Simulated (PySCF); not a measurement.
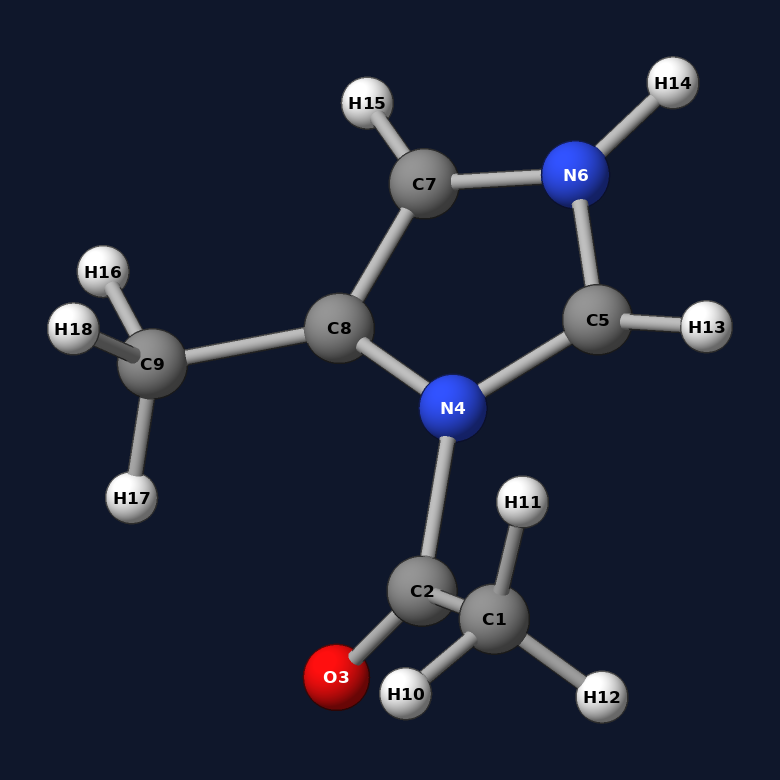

The questions are on isotropic NMR shieldings of the C atoms. The species has charge +1 and is a spin singlet. Geometry: a frame of a GFN2-xTB molecular-dynamics simulation, not a minimum. Properties computed with GIAO PBE0/pcSseg-1 NMR shielding, non-relativistic, gas phase (PySCF 2.14.0).

Give the isotropic NMR shieldings of the C atoms atom by atom.

```tsv
atom	σ (ppm)
C1	163.7
C2	15.3
C5	53.1
C7	52.5
C8	40.5
C9	165.7
```

Time and hardware: the PBE0/pcSseg-1 NMR shielding run behind this (18 atoms in its input) took 88 s of wall time on one thread (processor not recorded).
